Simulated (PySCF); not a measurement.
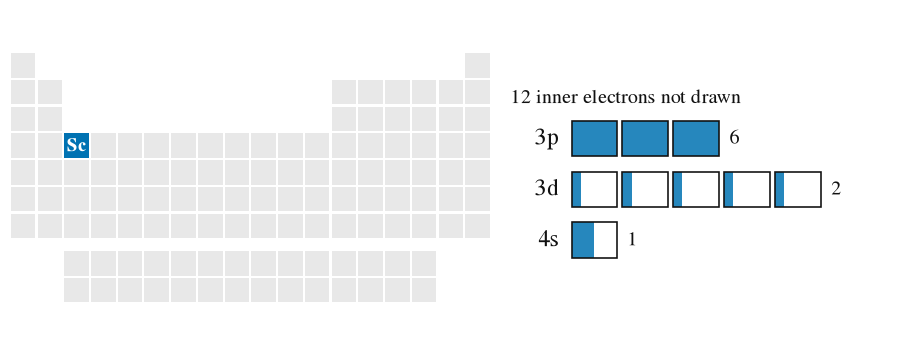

**Figure 1.** Left, the place of scandium in the periodic table; right, the outer shells of the nominal configuration: a box for each of the 2l + 1 orbitals, shaded by the share of the shell that is filled, with the electron count at the right.

## Sc: atomic calculation

- system: Sc, configuration 1s2 2s2 2p6 3s2 3p6 3d2 4s1, multiplicity 2.
- method: unrestricted TPSSh, dyall-av2z, non-relativistic, point nucleus (PySCF)

**The input**
```python
from pyscf import gto, scf, dft, mp, cc
import basis_set_exchange as bse
mol = gto.M(atom="Sc 0 0 0", charge=0, spin=1, symmetry="D2h",
            basis=gto.basis.parse(bse.get_basis("dyall-av2z", elements=["Sc"], fmt="nwchem")))
mf = dft.UKS(mol, xc="TPSSH")
mf.irrep_nelec = {'Ag': (4, 4), 'B1g': (1, 0), 'B1u': (2, 2), 'B2u': (2, 2), 'B3u': (2, 2)}
mf.kernel()
```

The script is an equivalent of what the driver set up; the driver started from orbitals of its own, so the log can be shorter than this script's would be, and it computed the properties (radii, ⟨L²⟩, response) afterwards. It held the occupations shell by shell, which the script's counts by irreducible representation don't always enforce.

**Output (extracts)**
```
damping factor = 0
level_shift factor = 0
DIIS = <class 'pyscf.scf.diis.CDIIS'>
diis_start_cycle = 1
diis_space = 10
diis_damp = 0
SCF conv_tol = 1e-09
SCF conv_tol_grad = None
number electrons alpha = 11  beta = 10
XC functionals = TPSSH
    V. N. Staroverov, G. E. Scuseria, J. Tao, and J. P. Perdew.,  J. Chem. Phys. 119, 12129 (2003)
cycle= 1 E= -760.589806377082  delta_E= -0.0101  |g|= 0.0135  |ddm|= 0.197
cycle= 2 E= -760.590087054434  delta_E= -0.000281  |g|= 0.00285  |ddm|= 0.119
cycle= 3 E= -760.590111533  delta_E= -2.45e-05  |g|= 0.00411  |ddm|= 0.0319
cycle= 4 E= -760.590118814601  delta_E= -7.28e-06  |g|= 0.00105  |ddm|= 0.00651
cycle= 5 E= -760.590120495242  delta_E= -1.68e-06  |g|= 0.000139  |ddm|= 0.0107
cycle= 6 E= -760.590120538596  delta_E= -4.34e-08  |g|= 8.64e-06  |ddm|= 0.00197
cycle= 7 E= -760.590120538729  delta_E= -1.33e-10  |g|= 3.27e-06  |ddm|= 8.25e-05
converged SCF energy = -760.590120538729  <S^2> = 1.7503145  2S+1 = 2.8286495
```

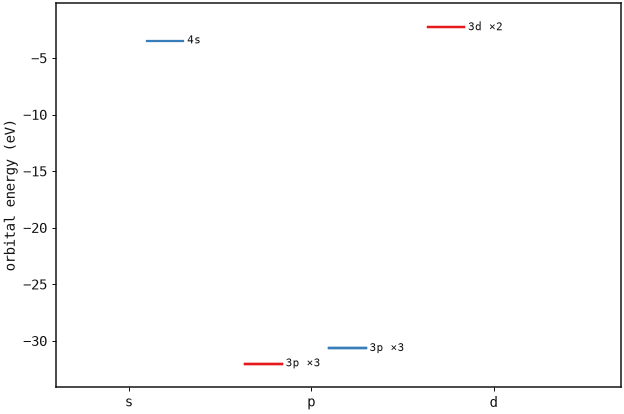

**Figure 2.** Orbital energies of the mean field, from the top down to −32.0 eV, by angular momentum, α spin at the left of each column and β at the right; ×n counts the orbitals under one label. Empty levels that the record names by l alone aren't drawn. The highest filled orbital is 3d α at −2.26 eV, the lowest empty one s α at −2.86 eV.

**Results in brief**

- outcome: converged
- total energy: −760.590121 hartree
- kinetic energy: 759.860772 hartree
- ⟨S²⟩: 1.750
- ⟨L²⟩: 12.00
- SCF iterations: 7
- hardware: 1 CPU thread, shared host
- CPU time: 5.8 s (integrals apart)

**Notes**

The driver held the occupations shell by shell, and empty s levels lie below the filled 3d. The script shown fixes the counts by irreducible representation only, so by itself it can fall to another configuration. This is not the ground configuration of the species. ⟨S²⟩ is 1.75 where a pure state of this multiplicity has 0.75, so the determinant is spin-contaminated.
